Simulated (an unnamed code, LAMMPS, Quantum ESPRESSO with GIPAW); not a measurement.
# Reading the 17O spectrum of a model fluorine-bearing aluminosilicate glass

The model is a fluorine-bearing aluminosilicate glass of 36 atoms, Si4Al4Na7F7O14, relaxed by DFT. Its 17O parameters were calculated by GIPAW (PBE, shifts against liquid water), field gradients by PAW.

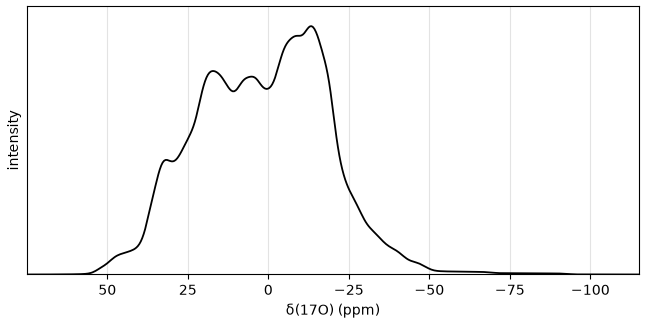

Simulated spectrum: 17O fast MAS, 11.7 T (67.6 MHz), central transition to second order, lines broadened by 4 ppm; rigid lattice, with dipolar and J couplings and satellite transitions left out. Well-separated maxima, weaker and overlapping ones left out (ppm: height): 17.4: 0.82, -13.4: 1.00.

| line | δ_iso (ppm) | \|C_Q\| (MHz) | η_Q |
| --- | --- | --- | --- |
| 1 | 57.5 | 5.56 | 0.45 |
| 2 | 55.1 | 5.19 | 0.31 |
| 3 | 47.1 | 6.51 | 0.21 |
| 4 | 43.8 | 5.79 | 0.40 |
| 5 | 39.4 | 2.86 | 0.31 |
| 6 | 35.4 | 4.12 | 0.50 |
| 7 | 30.5 | 4.70 | 0.06 |
| 8 | 29.3 | 4.63 | 0.16 |
| 9 | 28.9 | 4.20 | 0.59 |
| 10 | 28.7 | 4.64 | 0.19 |
| 11 | 27.6 | 4.81 | 0.34 |
| 12 | 9.0 | 3.07 | 0.82 |
| 13 | -1.5 | 3.07 | 0.58 |
| 14 | -3.8 | 2.85 | 0.74 |

**Question.** What surrounds the O atoms behind each line?

In the model: bridging Si-O-Si: lines 1, 2, 3, 4; non-bridging Si-O: line 5; bridging Al-O-Si: lines 6, 7, 8, 9, 10, 11; bridging Al-O-Al: lines 12, 13, 14. Some classes lie closer than the error of the calculation, or overlap, so these parameters alone don't settle every line.

```
atom       surroundings    further  mean bond (Å)  bridge angle (°)  δ_iso (ppm)
 O25   bridging Si-O-Si  near 1 Na          1.682               132         57.5
 O36   bridging Si-O-Si  near 2 Na          1.656               137         55.1
 O24   bridging Si-O-Si          -          1.651               152         47.1
 O27   bridging Si-O-Si  near 2 Na          1.665               140         43.8
 O35  non-bridging Si-O  near 3 Na          1.576                 -         39.4
 O30   bridging Al-O-Si  near 1 Na          1.701               135         35.4
 O34   bridging Al-O-Si  near 1 Na          1.693               145         30.5
 O31   bridging Al-O-Si          -          1.673               151         29.3
 O28   bridging Al-O-Si  near 2 Na          1.708               136         28.9
 O32   bridging Al-O-Si  near 1 Na          1.694               145         28.7
 O26   bridging Al-O-Si  near 1 Na          1.686               143         27.6
 O33   bridging Al-O-Al  near 1 Na          1.728               147          9.0
 O23   bridging Al-O-Al  near 1 Na          1.735               135         -1.5
 O29   bridging Al-O-Al  near 1 Na          1.737               122         -3.8
```

Non-bridging oxygens have smaller couplings than bridging ones (mean P_Q 2.9 against 4.7 MHz), as their bonds to the modifiers are more ionic. Al-O-Si bridges have a mean P_Q of 4.6 MHz and Si-O-Si bridges 5.9 MHz, the drop that parts them in ¹⁷O MQMAS. The shares of structural units belong to this one small cell, cooled at 50 K/ps, and are not those of a real glass. In tests on four oxide crystals this set-up gave field gradients 4 to 9 % above those of a second PAW code at oxygen, and 6 % below at Al in corundum. The response used a single k-point, (¼, ¼, ¼). In tests on three oxide cells of about 25 atoms that left errors of 1 to 3.5 ppm on Si and Al, under 1 ppm on B, Li and H and 5 to 12 ppm on O (r.m.s., against a shifted 2×2×2 mesh); other nuclei were not tested. Spans missed by up to 10 ppm on Si and Al and by tens of ppm on O, so none are given for anions. The reference line of 17O has a scatter of 5.0 ppm.

Wall times in the study that this comes from, which may hold more runs than are used here (PBE, Na7Al4Si4O14F7, 36 atoms), on shared hosts:

| program | run | k-mesh | cutoff | hardware | wall time |
| --- | --- | --- | --- | --- | --- |
| unnamed code | SCF and fields at the nuclei | 2×2×2 | 420 eV | 4 threads of Intel Xeon 6975P-C (Granite Rapids) | 10 s |

Each time is that of one step. Some steps read the files of earlier runs, which need not all be listed here.

[Logs are printed without paths, hosts, clocks, repeated set-up lines and the standing remarks that a program may print on its own settings, such as how far it seeks lower states.]

[Hosts, paths, dates, database ids (printed as entryN), source tags and the programs' standing remarks are cut or masked in the printed files.]

[Where a shifted k mesh is named, it is that of the shielding runs; field gradients and relaxations by the unnamed code can have run on the unshifted mesh.]

[This study's Quantum ESPRESSO runs used a patched development version (8.0dev).]
